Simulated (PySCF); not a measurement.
# C$_{4}$H$_{6}$BN: what the fields show

```xyz
12

C    -1.6524    1.9768   -0.0970
C    -1.1043    0.9074   -0.0421
B    -0.4018   -0.4410    0.0231
N    -1.1661   -1.5994    0.0843
C     1.1589   -0.5377    0.0195
C     1.9784    0.5061   -0.0360
H    -2.1296    2.9133   -0.1416
H    -0.7657   -2.5211    0.1328
H    -2.1721   -1.6029    0.0874
H     1.6067   -1.5269    0.0629
H     1.5946    1.5132   -0.0802
H     3.0547    0.4114   -0.0392
```

Geometry: GFN2-xTB.

Level of theory: PySCF, CAM-B3LYP/def2-SVPD, SCF density, gas phase.

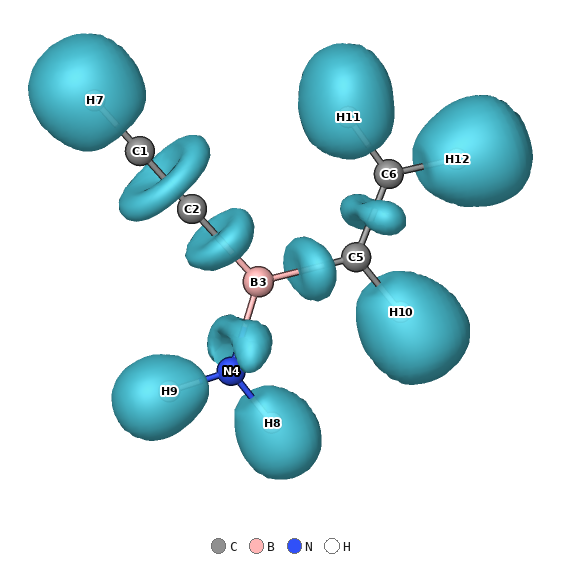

Figure 1. Isosurface of the electron localisation function at 0.85 (cyan), seen at a tilt. Only the valence region is drawn (cores and ρ < 0.01 e/Å³ removed).

What do the ELF domains correspond to?

Answer. The ELF exceeds this value in two regions between bonded B–C atoms (shared pairs), one region between bonded B–N atoms (shared pairs), two regions between bonded C–C atoms (shared pairs) and six regions around hydrogen nuclei. Along the contacts the grid gives the following. C–C (1.20 Å): the ELF peaks at about 0.85 between the atoms (a short, multiple covalent bond). B–N (1.39 Å): the ELF peaks at about 0.95 between the atoms, as expected for a short, strongly polar bond.

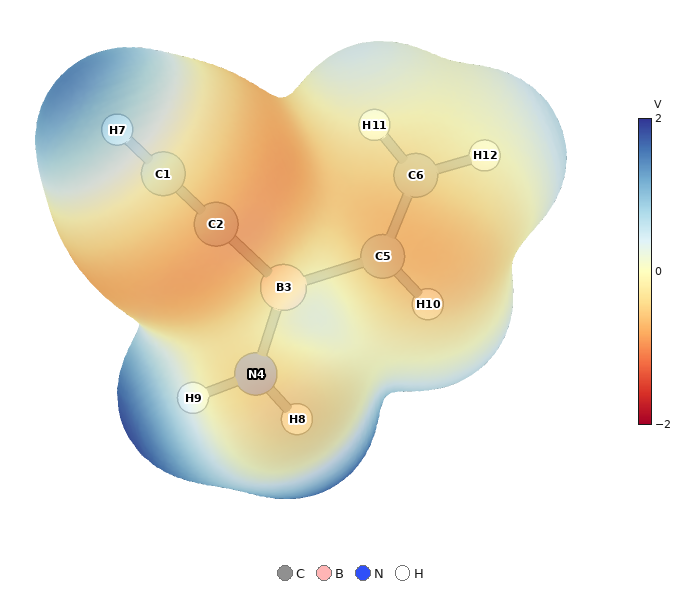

Figure 2. The electrostatic potential painted on the density surface at 0.002 e/bohr³, seen at a tilt; the colour scale runs from red (negative) to blue (positive).

Describe the electrostatic potential map.

Answer. The most negative region (about −0.9 V, or −21 kcal/mol for a unit charge) lies over C1 and C2, the most positive (about +1.9 V, or +44 kcal/mol for a unit charge) over H8.

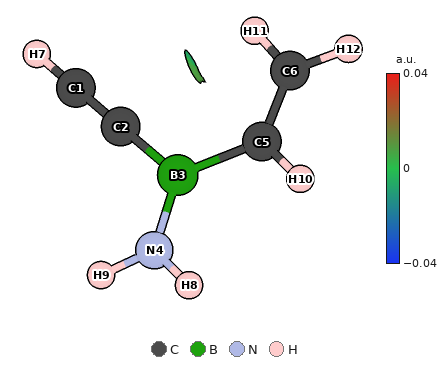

Figure 3. Non-covalent interaction (NCI) plot: the surface where the reduced density gradient is 0.5, for densities under 0.05 a.u., coloured by sign(λ₂)ρ; seen at a tilt.

Which non-covalent interactions does the plot reveal?

Answer. Between H11 and C6 on one side and C2 and B3 on the other: a weak contact, attractive (blue-green) on one side and crowded (olive to red) on the other.

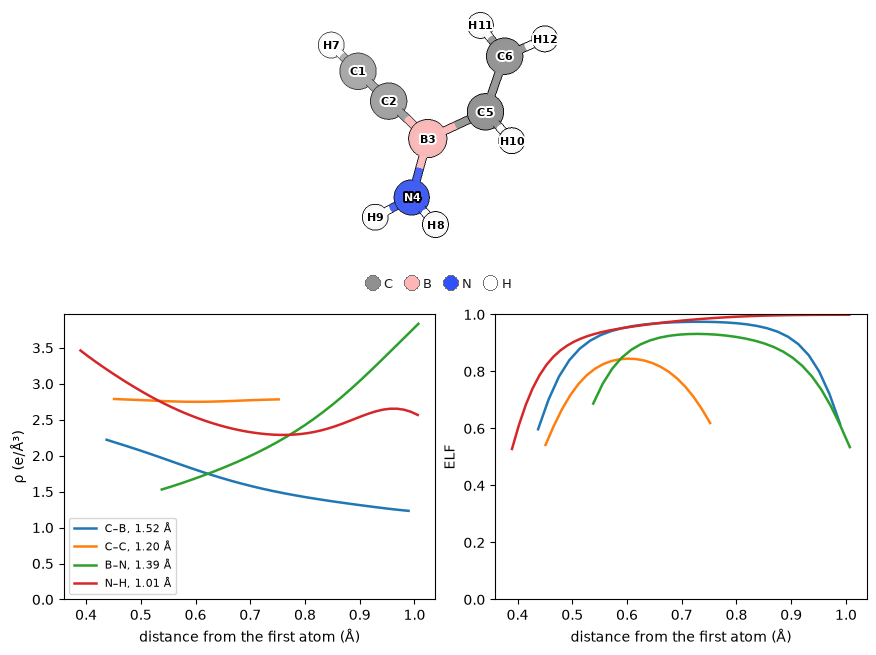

Figure 4. Total electron density and electron localisation function along straight lines between neighbouring atoms. The curves leave out the atomic cores. The structure is drawn too.

What can be read from the curves?

Answer. C–B (1.52 Å): the density is about 1.5 e/Å³ at the midpoint; the ELF peaks at about 1 between the atoms: localised, covalent bonding.
C–C (1.20 Å): ρ is about 2.7 e/Å³ halfway; the ELF peaks at about 0.85 between the atoms (a short, multiple covalent bond).
B–N (1.39 Å): ρ at the midpoint is about 2 e/Å³; the ELF peaks at about 0.95 between the atoms, as expected for a polar covalent bond.
N–H (1.01 Å): the density is about 2.9 e/Å³ at the midpoint; the ELF climbs to about 1 towards the hydrogen, as it does in any bond to H: an ordinary covalent bond to hydrogen.

The TDDFT CAM-B3LYP/def2-SVPD run behind this (12 atoms in its input) took 43 s on one thread of Arm Neoverse N1, with a peak memory of 0.74 GiB. The host was shared with other jobs.
